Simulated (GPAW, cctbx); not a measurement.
# Where the spherical-atom model fails for P

P (space group Cmce, No. 64); a = 3.328 Å, b = 11.223 Å and c = 4.521 Å. X-ray intensities were simulated from a density by PBE in GPAW (a 450 eV cutoff and 6 × 4 × 6 k-points in the primitive cell), with known thermal motion and noise (60,000 counts for the strongest reflection, and 0.5 % on top), and then refined in cctbx with spherical atoms, as is usual. The goodness of fit tells how far the misfit exceeds the noise, for three ranges of the data; d is the spacing of the reflecting planes.

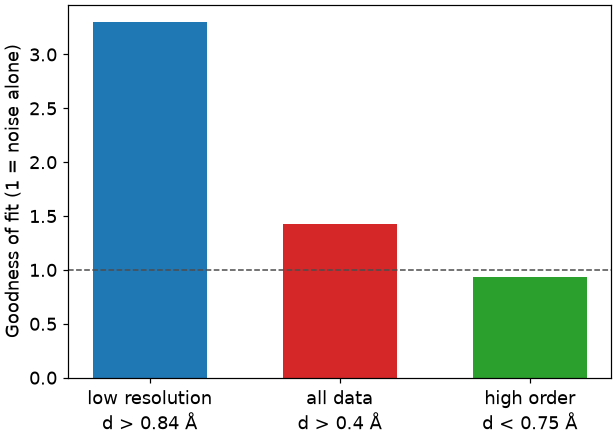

With the low-resolution data alone the goodness of fit is 3.3, with the high-order data 0.9. The shared and shifted outer electrons show at low angles; at high angles the cores do nearly all of the scattering, and they stay spherical. In all three fits the displacement parameters stay within 5 % or three standard uncertainties of the true ones.

```
          data  unique reflections  goodness of fit  R1 (%)
low resolution                  88             3.30    0.69
      all data                 756             1.43    0.67
    high order                 631             0.93    0.72
```

Run times and hardware (P), on shared hosts:

| program | run | level | atoms | k-mesh | cutoff | hardware | runs | wall time |
| --- | --- | --- | --- | --- | --- | --- | --- | --- |
| GPAW | SCF and density | PBE | 4 | 6×4×6 | 450 eV | 8 MPI ranks of Arm Neoverse V2 | 1 | 7.3 s |
| cctbx | simulated reflections | – | – | – | – | 1 thread of Arm Neoverse V2 | 1 | 0.26 s |
| cctbx | refinement | – | – | – | – | 1 thread of Arm Neoverse V2 | 3 | 0.35 to 0.38 s each |

Each time is that of one step. Some steps read the files of earlier runs, which need not all be listed here.
